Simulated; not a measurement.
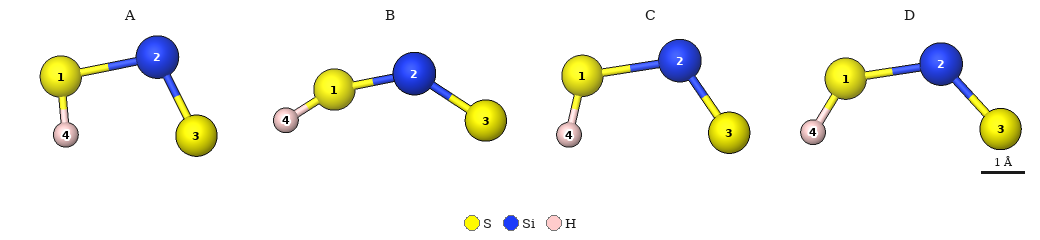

4 geometries from one relaxation of SiHS$_{2}$ (charge −1), in shuffled order. A ball-and-stick model, seen face on.

Method: RKS PBE-D4/def2-SVPD. (force threshold 0.03 eV/Å; at most 250 steps)

**Put them in the order of the run, from the start to the converged end.**

B, D, C, A. They are steps 0, 2, 4, 9, at +147.4 kJ/mol, +33.7 kJ/mol, +10.2 kJ/mol relative to the last. Over 9 geometry steps the energy falls by 147.4 kJ/mol. Largest force component: 3.5 eV/Å at the start, 0.022 eV/Å at the end. The largest move after the best rigid fit is that of H4, 0.99 Å. Largest moves by element: H 0.99 Å, S 0.77 Å, Si 0.42 Å. Near-neighbour distances that change, for instance: S1–Si2 1.994 → 2.318 Å, Si2–S3 1.994 → 2.063 Å, S1–H4 1.360 → 1.366 Å. Bond angles that change, for instance: Si2–S1–H4 145.3° → 95.7°, S1–Si2–S3 133.7° → 105.8°. Among other motions, groups turn about S1–Si2 by about 65°. The run took 11 s on 2 threads of Arm Neoverse V1, on a shared host.
